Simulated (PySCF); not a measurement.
**Frequency calculation of SiHF3**

The run: frequency calculation of SiHF3. Method and program: RKS PBE0-D4/def2-TZVP, density fitting (PySCF 2.14.0).

The geometry comes from this level: PBE0-D4/def2-TZVP.

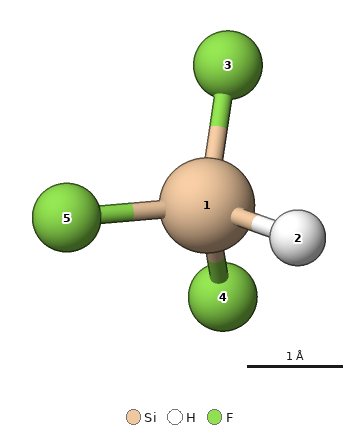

Figure 1. The input geometry (ball-and-stick view, seen at a tilt; atoms are numbered from 1 in the order of the input).

**Input**
```python
import json, numpy as np
from pyscf import gto, scf, dft, mp, cc
EV, BOHR = 27.211386245988, 0.529177210903
mol = gto.M(atom="""
Si -0.912987 -0.646653 -0.386084
H 0.368101 -1.349037 -0.413408
F -2.056048 -1.551335 -0.977389
F -1.303091 -0.261679 1.088433
F -0.839532 0.674068 -1.237280
""", basis="def2-tzvp", charge=0, spin=0, max_memory=8670, verbose=0)
def mean_field(mol, dm=None):
    mf = dft.RKS(mol, xc="pbe0").density_fit()
    mf.conv_tol = 1e-9; mf.grids.level = 4
    mf.kernel(dm0=dm)
    if not mf.converged: mf = mf.newton().run(mf.mo_coeff, mf.mo_occ)
    assert mf.converged
    return mf
def d4(mol):
    from pyscf.dispersion.dftd4 import DFTD4Dispersion
    real = gto.M(atom=[(mol.atom_pure_symbol(i), mol.atom_coord(i)) for i in range(5)], unit='B', charge=mol.charge, spin=None, basis='def2-svp', verbose=0)
    r = DFTD4Dispersion(real, xc="pbe0", atm=True).get_dispersion(grad=True); return r["energy"], r["gradient"]
def energy_and_gradient(mol, dm=None):
    mf = mean_field(mol, dm); e, g = d4(mol)
    return mf, (mf.e_tot + e) * EV, (mf.nuc_grad_method().kernel()[:5] + g) * EV / BOHR
out = {}
from pyscf.hessian import thermo
mf = mean_field(mol); n = mol.natm; h = mf.Hessian().kernel(); x0 = mol.atom_coords()
for i in range(n):
    for a in range(3):
        g = []
        for s in (1, -1):
            x = x0.copy(); x[i, a] += s * 0.005; g.append(d4(mol.set_geom_(x, unit='B', inplace=False))[1])
        h[i, :, a, :] += (g[0] - g[1]) / 0.01
for i in range(n): h[i, i] -= h[i].sum(0)  # translational sum rule: the analytic Hessian lacks the grid's response
w = thermo.harmonic_analysis(mol, h, imaginary_freq=False)['freq_wavenumber']; r = w[w > 0] * 1.239842e-4; T = [298.15, 498.15, 698.15, 898.15]
print("Vibrations: " + " ".join(f"{a:.2f}" for a in w) + f" cm⁻¹, zero-point energy {r.sum() / 2:.6f} eV")
A = [r.sum() / 2 + 8.617333e-5 * t * np.log(1 - np.exp(-r / 8.617333e-5 / t)).sum() for t in T]
out.update(energy=(mf.e_tot + d4(mol)[0]) * EV, converged=True, hessian=(h.transpose(0, 2, 1, 3).reshape(3 * n, -1) * EV / BOHR**2).round(5).tolist(), temperatures=T, free_energy=A)
out['s2'] = mf.spin_square()[0]; out['nelec'] = mol.nelec
print(f"Total energy {out['energy']:.6f} eV, <S^2> {out['s2']:.4f}")
json.dump(out, open("out.json", "w"), default=float)
```

Hardware: 4 threads of Arm Neoverse V2, 23 GiB of memory available, shared host.

Run as:
```bash
OMP_NUM_THREADS=4 python run.py
```

**The program's output**
```
Vibrations: 298.89 299.09 416.49 834.20 834.53 854.56 1001.16 1001.51 2360.54 cm⁻¹, zero-point energy 0.489797 eV
Total energy -16042.992732 eV, <S^2> 0.0000
```

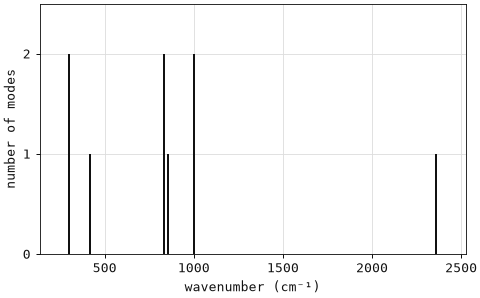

Figure 2. Harmonic vibrational wavenumbers from the force constants; neighbouring modes closer than 9 cm⁻¹ are counted in one stick. 9 modes from 299 to 2361 cm⁻¹, none imaginary.

**Key numbers**

```tsv
quantity	value
outcome	converged
total energy	−16042.9927 eV
wall time	71 s (CPU time 4.3 min)
peak memory	1.8 GiB
```
